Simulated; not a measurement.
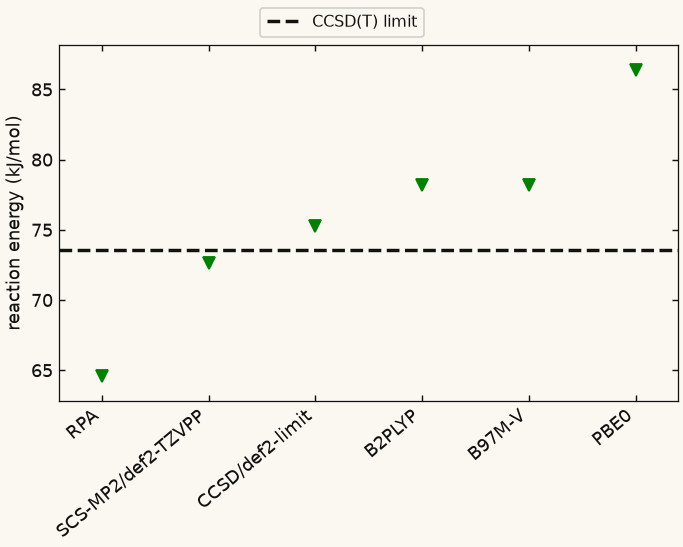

Electronic reaction energy of GaICl₂ ([Cl][Ga]([Cl])[I]) + C₃H₉N (CC(C)N) → C₃H₈Cl₂GaN (CC(C)[NH][Ga]([Cl])[Cl]) + HI (I) (SMILES in brackets) at several levels (functionals in def2-TZVPP unless a basis is named), isolated molecules at PBE0-D4 triple-zeta geometries, minima by their frequencies, no zero-point or thermal terms. The line is frozen-core CCSD(T) at the basis limit (MP2 extrapolated from triple and quadruple zeta, plus CCSD(T) less MP2 in a smaller set). RPA and B2PLYP hold a correlation term that converges slowly with the basis, so part of the distance to the limit is basis error. No dispersion term is added to B2PLYP and PBE0. The distance of SCS-MP2/def2-TZVPP to the limit includes basis error. Core potentials past Kr. The limit lies 4.2 kJ/mol from CCSD(T)/def2-TZVPP, so the line itself is uncertain by a part of that.

Q: What range do the values span, the line included?

A: From 64.6 kJ/mol (RPA) to 86.4 kJ/mol (PBE0).

Q: Give the values.

A:
| level | kJ/mol | less CCSD(T) limit |
| --- | --- | --- |
| RPA | 64.6 | −9.0 |
| SCS-MP2/def2-TZVPP | 72.7 | −0.9 |
| CCSD/def2-limit | 75.3 | 1.8 |
| B2PLYP | 78.2 | 4.7 |
| B97M-V | 78.2 | 4.7 |
| PBE0 | 86.4 | 12.9 |
| CCSD(T) limit | 73.5 | 0.0 |

Note: no scalar relativity up to krypton; outer-core shells are correlated without core-valence functions, which makes the correlated values less sure; spin-orbit coupling is left out, and with I it can shift these values; one conformer of each flexible molecule.
